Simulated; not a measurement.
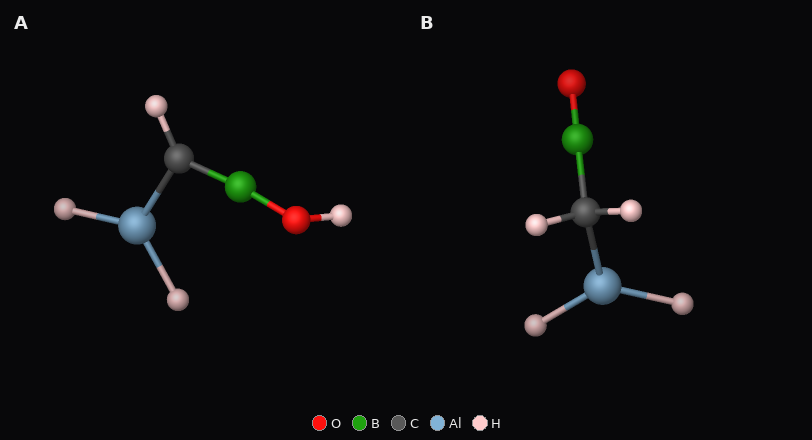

2 stationary structures of one formula. Geometries: PBE0-D4/def2-TZVP. Electronic energies: RHF-CCSD(T) (frozen core)/def2-TZVPP, without zero-point energy. No frequency run is at hand to confirm each as a minimum. Each is one conformer, not always the lowest.

Rank them by energy, lowest first.

B is lowest (Cs); A lies 130.8 kJ/mol above it (C1).

Give E(B) − E(A) in kJ/mol at these levels too: PBE-D4/def2-TZVPP; RHF-CCSD(T) (frozen core)/def2-TZVPP; PBE0-D4/def2-TZVP; PBE0-D4/def2-TZVPP; r2SCAN-D4/def2-TZVPP; B3LYP-D4/def2-TZVPP; ωB97M-V/def2-TZVPP.

```
                               level  E(B) − E(A) (kJ/mol)
                   PBE-D4/def2-TZVPP                −123.3
RHF-CCSD(T) (frozen core)/def2-TZVPP                −130.8
                   PBE0-D4/def2-TZVP                −125.2
                  PBE0-D4/def2-TZVPP                −122.0
                r2SCAN-D4/def2-TZVPP                −120.6
                 B3LYP-D4/def2-TZVPP                −126.1
                  ωB97M-V/def2-TZVPP                −125.5
```

Cost: 14 timed runs behind this (inputs of 8 atoms) took 1.8 to 40 s of wall time each (median 3.8 s), on 2 threads of Arm Neoverse V1 or Arm Neoverse V2. For example: PBE-D4/def2-TZVPP (2 runs), 1.8 to 1.9 s each; CCSD(T)/def2-TZVPP (2 runs), 39 to 40 s each. This isn't a like-for-like benchmark. The hosts were shared with other jobs. The program was a development build.
